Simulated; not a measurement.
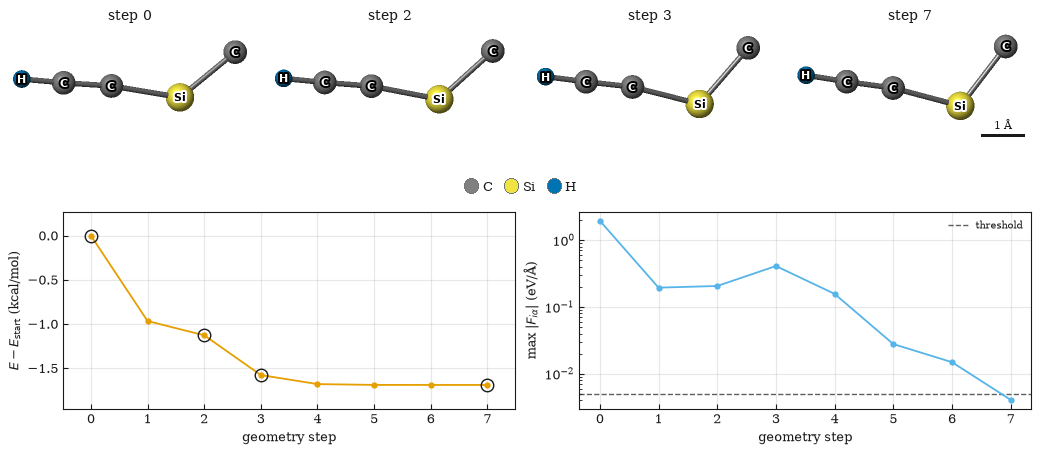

Frames of a relaxation of C$_{3}$HSi (multiplicity 2), marked on the history of the run. The picture is a ball-and-stick view, seen at a tilt.



These are results of an electronic-structure code, UKS PBE0-D4/def2-TZVP, not measurements. (force threshold 0.005 eV/Å; at most 200 steps)

Describe the path.

Over 7 geometry steps the energy falls by 1.69 kcal/mol. Largest force component: 2 eV/Å at the start, 0.0041 eV/Å at the end. A C atom moves most after the best rigid fit: 0.29 Å. Largest moves by element: C 0.29 Å, Si 0.21 Å, H 0.14 Å. Near-neighbour distances that change, for instance: C–Si 1.728 → 1.786 Å, C–C 1.235 → 1.211 Å, C–H 1.084 → 1.067 Å, C–Si 1.800 → 1.806 Å. Among the angles between lasting bonds that change: C–Si–C 131.8° → 112.7°. Cost: 2.1 min on 2 threads of Arm Neoverse V1, on a shared host. From step 0 to 2: a C atom moves most (0.07 Å), energy −1.13 kcal/mol. From step 2 to 3: a C atom moves most (0.14 Å), energy −0.45 kcal/mol. From step 3 to 7: a C atom moves most (0.07 Å), energy −0.11 kcal/mol.

```
step  E − E(0), kcal/mol  largest force component, eV/Å
   0                0.00                         1.9509
   1               -0.97                         0.1943
   2               -1.13                         0.2056
   3               -1.58                         0.4089
   4               -1.68                         0.1566
   5               -1.69                         0.0278
   6               -1.69                         0.0149
   7               -1.69                         0.0041
```
